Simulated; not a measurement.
CH₅FOSi₂: several calculations on one system

### Relaxation

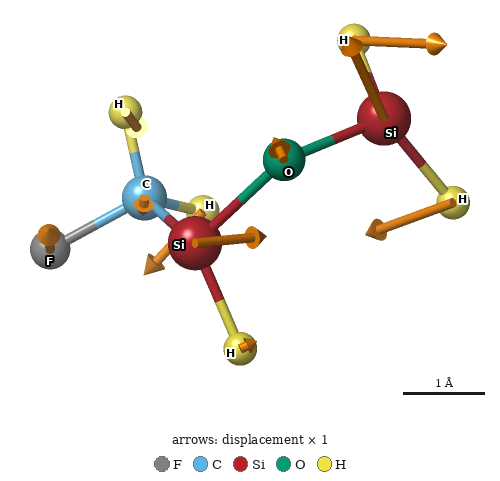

This is a relaxation of CH5FOSi2. The starting structure is drawn; orange arrows show the displacements, at their true length. The two geometries are superimposed by the best rigid fit.

The picture is a ball-and-stick view, seen at a tilt.

The run was meant to prepare an end point of a later path (inversion) calculation, from a guessed geometry; whether the relaxed structure still is that end point isn't judged here.

Level of theory: RKS BLYP/def2-SVP. (no spin polarisation; force threshold 0.015 eV/Å; at most 40 steps)

Q: What did the optimiser do to the structure, and how much energy did it gain?

A: An H atom moves most after the best rigid fit: 1.72 Å. By element the largest moves are H 1.72 Å, Si 1.58 Å, F 0.87 Å, O 0.44 Å, C 0.31 Å. Some distances before and after: H–Si 1.504 → 3.672 Å, H–Si 3.336 → 1.504 Å, Si–Si 2.821 → 3.243 Å, O–Si 1.541 → 1.690 Å. New bonds form: H–Si (3.34 → 1.50 Å). Bonds break: H–Si (1.50 → 3.67 Å). Among the angles between lasting bonds that change: Si–O–Si 123.5° → 147.2°, O–Si–H 111.7° → 98.1°, C–Si–O 113.3° → 109.7°. Among other motions, torsion angles change about O–Si by about 70°. After 28 accepted moves (30 points after the start) the energy has fallen by 2.702 eV. Largest force component: 5.5 eV/Å at the start, 0.0085 eV/Å at the end. The line search rejected the trial steps at points 17, 24 of the run, counted from 0.

### Relaxation

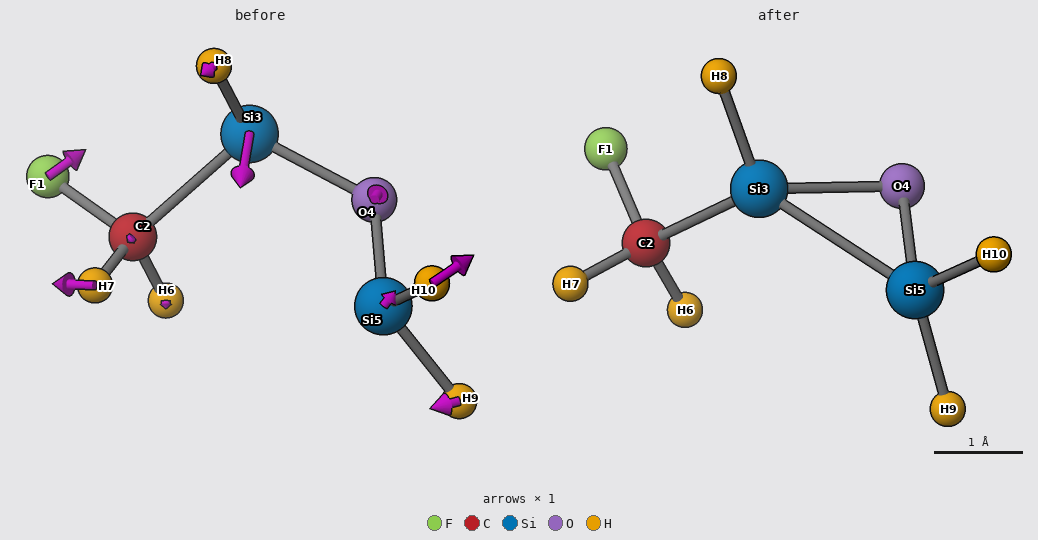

The structure of CH5FOSi2 before (left) and after (right) a relaxation, at one scale. The purple arrows give the displacements, at their true length.

A ball-and-stick model, seen at a tilt.

The run was meant to prepare an end point of a later path (inversion) calculation, from a guessed geometry; whether the relaxed structure still is that end point isn't judged here.

These are results of an electronic-structure code, RKS BLYP/def2-SVP, not measurements. Settings: no spin polarisation; force threshold 0.015 eV/Å; at most 40 steps.

### Describe what moved and what it gained.

The atom that moves furthest after the best rigid fit is Si3 (0.92 Å). By element the largest moves are Si 0.92 Å, H 0.63 Å, F 0.57 Å, O 0.34 Å, C 0.10 Å. Some distances before and after: Si3–Si5 2.821 → 2.241 Å, O4–Si5 1.541 → 1.746 Å, Si3–O4 1.660 → 1.740 Å, Si3–H8 1.431 → 1.498 Å. New bonds form: Si3–Si5 (2.82 → 2.24 Å). Among the angles between lasting bonds that change: Si3–O4–Si5 123.5° → 80.0°, O4–Si3–H8 108.8° → 114.1°, H9–Si5–H10 105.7° → 110.1°. Over 13 geometry steps the energy falls by 61.6 kcal/mol. Largest force component: 5.3 eV/Å at the start, 0.015 eV/Å at the end. Cost: 38 s on 2 threads of Arm Neoverse V1 (shared host), peak memory 0.19 GiB.

### Path

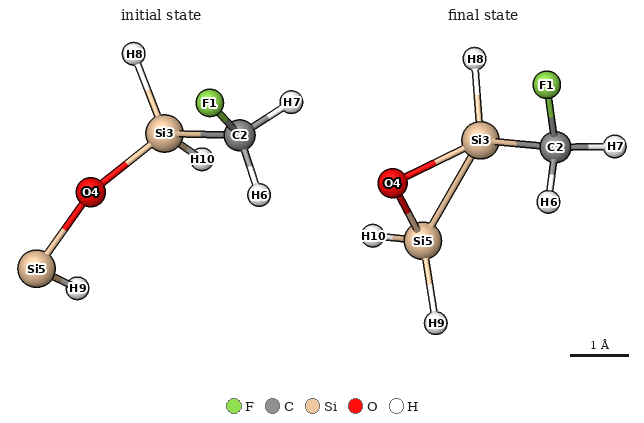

The two relaxed end points of a path for CH5FOSi2. Style: ball-and-stick. Shown from a free direction.

Computed with RKS BLYP/def2-SVP.

The input:
```yaml
crystal:
  periodic: [false, false, false]
  atoms:
    - { symbol: F, position_ang: [-0.49394, -2.29325, -0.837449] }
    - { symbol: C, position_ang: [-0.606714, -1.47594, 0.298877] }
    - { symbol: Si, position_ang: [-0.518218, 0.369509, -0.189931] }
    - { symbol: O, position_ang: [1.022143, 0.72675, -0.787352] }
    - { symbol: Si, position_ang: [2.41635, 1.670867, -0.647502] }
    - { symbol: H, position_ang: [0.198378, -1.74186, 1.022372] }
    - { symbol: H, position_ang: [-1.579564, -1.683987, 0.804718] }
    - { symbol: H, position_ang: [-1.511089, 0.638227, -1.275929] }
    - { symbol: H, position_ang: [1.973788, 2.536662, 0.588636] }
    - { symbol: H, position_ang: [-0.818134, 1.202023, 1.026559] }
basis:
  gaussian: { orbitals: def2-SVP }
hamiltonian:
  xc: blyp
neb:
  order_check: false
  images: 7
  f_tol: 0.03
  max_iterations: 60
  initial_path: idpp
  final_atoms:
    - { symbol: F, position_ang: [-0.79498605, -2.54821787, -0.78330994] }
    - { symbol: C, position_ang: [-0.47379518, -1.66252013, 0.26159025] }
    - { symbol: Si, position_ang: [-0.54008736, 0.13946016, -0.38505969] }
    - { symbol: O, position_ang: [0.94111565, 0.72977288, -1.08035548] }
    - { symbol: Si, position_ang: [0.80397416, 1.79915342, 0.29243119] }
    - { symbol: H, position_ang: [0.54316704, -1.89894934, 0.6468725] }
    - { symbol: H, position_ang: [-1.19620857, -1.81160469, 1.09719468] }
    - { symbol: H, position_ang: [-1.7393156, 0.30845377, -1.26615567] }
    - { symbol: H, position_ang: [1.9129942, 1.65117549, 1.29133653] }
    - { symbol: H, position_ang: [0.6261417, 3.24227733, -0.07154537] }
```

Run as
```bash
dft run input.yaml --threads 2 --pin off --max-ram 3072MiB --backend cpu --events-out ev --progress --plain --runs-dir out
```

Q: Predict the minimum-energy path and its barrier.

A: The energy climbs by 30.5 kcal/mol to image 6 and then falls by 22.9 kcal/mol, so the end point sits at +7.6 kcal/mol. Breaking: Si3–H10 (1.50 → 2.75 at the top → 3.33 Å). Forming: Si3–Si5 (3.24 → 2.41 at the top → 2.24 Å), Si5–H10 (3.67 → 1.51 at the top → 1.50 Å). The band converged in 12 iterations. The largest component of the band force went from 3.9 to 0.027 eV/Å. The climbing image converged on the top of the path. Its vibrational analysis gives one imaginary mode (527i cm⁻¹), as a transition state must have.

Energies of the converged images:

| image | path (Å) | E (kcal/mol) |
| --- | --- | --- |
| 0 | 0.00 | 0.0 |
| 1 | 0.80 | 0.2 |
| 2 | 1.61 | 0.8 |
| 3 | 2.41 | 5.3 |
| 4 | 3.22 | 15.7 |
| 5 | 4.02 | 25.1 |
| 6 | 4.82 | 30.5 |
| 7 | 5.42 | 15.2 |
| 8 | 6.03 | 7.6 |

The geometry at the top of the path:

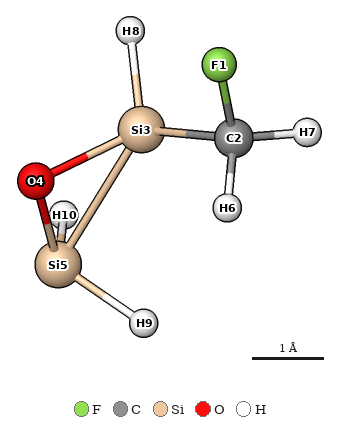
